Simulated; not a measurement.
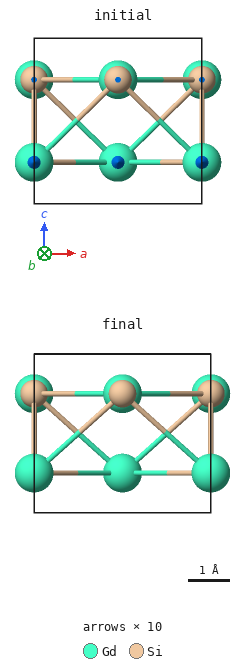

The structure of solid GdSi (built on the CrB type) (coarse preliminary run) before (top) and after (bottom) a relaxation, at one scale. The blue arrows give the displacements (the part carried along by the change of the cell is left out), 10 times their true length.

The picture is a ball-and-stick view of the conventional cell (2 times the calculation's cell), seen along the b axis. Lengths and directions refer to the drawn axes.

Theory: DFT PBE+U, scalar-relativistic, plane waves, PAW.

Input
```yaml
crystal:
  lattice:
    - [2.0532696838, -5.4258385641, 0.0]
    - [2.0532696838, 5.4258385641, 0.0]
    - [0.0, 0.0, 4.0464208005]
  atoms:
    - { symbol: Gd, position: [0.85475, 0.14525, 0.25], spin: 7.99 }
    - { symbol: Gd, position: [0.14525, 0.85475, 0.75], spin: 7.99 }
    - { symbol: Si, position: [0.564, 0.436, 0.25] }
    - { symbol: Si, position: [0.436, 0.564, 0.75] }
basis:
  ecutwfc: 420
  ecutrho_ratio: 4
kpoints:
  mp_grid: { grid: [6, 6, 6] }
hamiltonian:
  xc: pbe
  hubbard: { sites: [{ species: Gd, l: f, u_eff: 6.0 }] }
scf:
  occupations: { method: gaussian, width: 0.05 }
  lower_state_search: "off"
output:
  forces: true
  stress: true
  eigenvalues: true
  populations: true
magnetization:
  spin_polarized: true
relax:
  f_tol: 0.04
  max_steps: 40
  cell: { stress_tol: 0.4, fix: [volume] }
checkpoint:
  read: start.run
  write: ck
  compress: false
  write_wavefunctions: false
  write_every: 100000
```

Command:
```bash
dft run input.yaml --threads 2 --pin off --max-ram 2662MiB --backend cpu --events-out ev --progress --plain --runs-dir out
```

### Summarise the run.

After 3 accepted moves (5 points after the start) the energy has fallen by 26.9 meV per atom. The largest force component goes from 0.49 to 0.015 eV/Å. The pressure goes from −0.48 to −0.40 GPa. The line search rejected the trial step at point 3 of the run. At 1 point the geometry stayed and the basis and grid were re-selected for the new cell (energy shift of 0.2 meV per atom at most each time). The largest moves relative to the cell, 0.098 Å, are those of Si3 and Si4. Si3 goes along −b. Largest moves by element: Si 0.098 Å, Gd 0.043 Å. The drawn cell changes at constant volume: a 4.107 → 4.326 Å (+5.3 %), b 10.852 → 10.732 Å (−1.1 %), c 4.046 → 3.884 Å (−4.0 %). Some distances before and after: Gd1–Si3 3.061 → 3.158 Å, Gd1–Si3 (another image) 3.155 → 3.065 Å, Si3–Si4 2.454 → 2.498 Å, Gd1–Si4 3.014 → 2.997 Å. The space group stays Cmcm (No. 63). Cost: 90 s on 2 threads of Arm Neoverse V1 (shared host), peak memory 0.69 GiB.
